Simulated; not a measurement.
# States layer by layer in Pb(331)

The density of states of Pb(331), projected onto the atoms of each layer (PBEsol, 18 × 8 k-points in the plane). Symbols along the top name the layers, the dashed line is the Fermi level. The brightest or darkest 1 % of values share one colour.

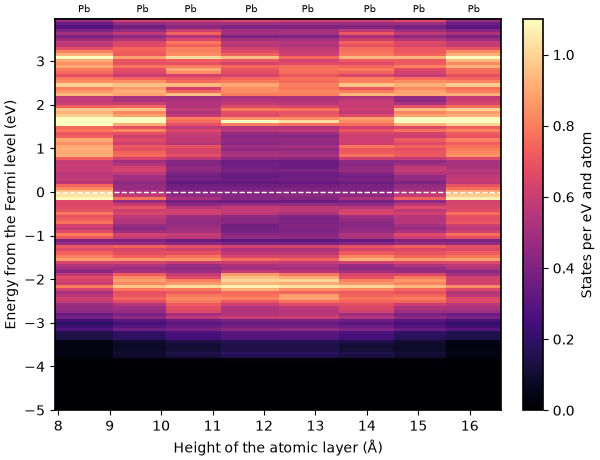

Within 1 eV of the Fermi level the lowest layer holds 0.72 states per eV and atom, the topmost 0.69 and the middle one 0.42. Spin–orbit coupling is left out.

Unless a measurement is named, the values are calculated.

Measured cost: 2.9 min on 4 threads of Arm Neoverse V1, shared host (SCF and DOS, PBEsol, Pb, 8 atoms, k-mesh 18×8×1, cutoff 420 eV).
